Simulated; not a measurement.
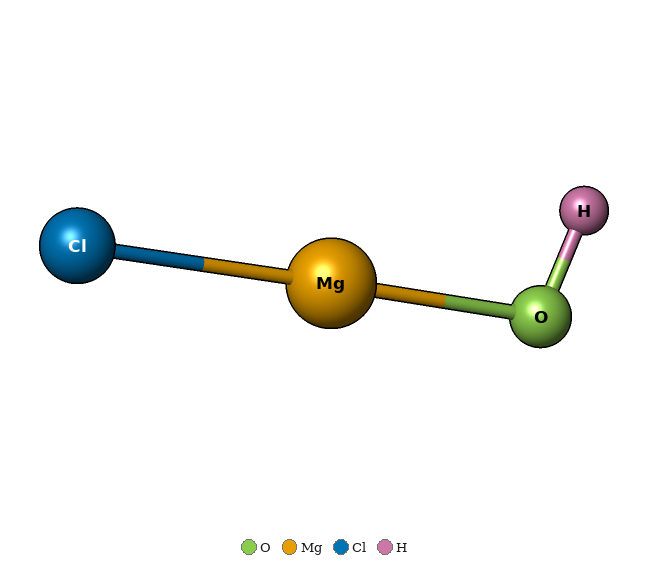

The picture shows the input geometry.

Input file:

```yaml
crystal:
  periodic: [false, false, false]
  atoms:
    - {symbol: O, position_ang: [-0.274300, 1.272700, -0.736600]}
    - {symbol: Mg, position_ang: [0.290700, -0.440600, -0.011100]}
    - {symbol: Cl, position_ang: [0.993700, -2.518800, 0.852000]}
    - {symbol: H, position_ang: [-0.954500, 1.626400, -0.124700]}
basis:
  gaussian: {orbitals: def2-SVP}
hamiltonian: {xc: pbe, dispersion: d4}
relax: {f_tol: 0.03, max_steps: 200}
```

It was started with:

```sh
dft run in.yaml --threads 4 --pin off --events-out ev --progress --plain --max-ram 10444MiB
```

Result (its end):

```
575 factors; their error is unknown
mean field -20015.37488163 eV, -735.5514599914 hartree, gradient 4.9e-6 eV, S^2 0.000000; 1 other end points of the search recorded, 0 dependent functions left out
the calculation of the forces begins
reference -20015.37492147 eV, -735.5514614557 hartree; 19, 19 occupied and 36, 36 virtual orbitals, 575 factors
Total energy: -20015.42295663 eV, -735.5532267152 hartree
Atom 0 at    -0.319788     1.080978    -0.509234 Å, force    -0.006679     0.009762     0.000904 eV/Å
Atom 1 at     0.248778    -0.500615     0.100835 Å, force    -0.000507    -0.003821     0.003075 eV/Å
Atom 2 at     1.044022    -2.460617     0.731818 Å, force     0.003777    -0.005829     0.000416 eV/Å
Atom 3 at    -0.917412     1.819954    -0.343819 Å, force     0.003409    -0.000112    -0.004395 eV/Å
Dipole moment:    -0.251764     0.337960     0.047392 e Å
```

The calculation behind this (4 atoms in its input) took 3.7 s of wall time on 4 threads of Arm Neoverse V1. The host was shared, so the time is rough. The program was a development build.
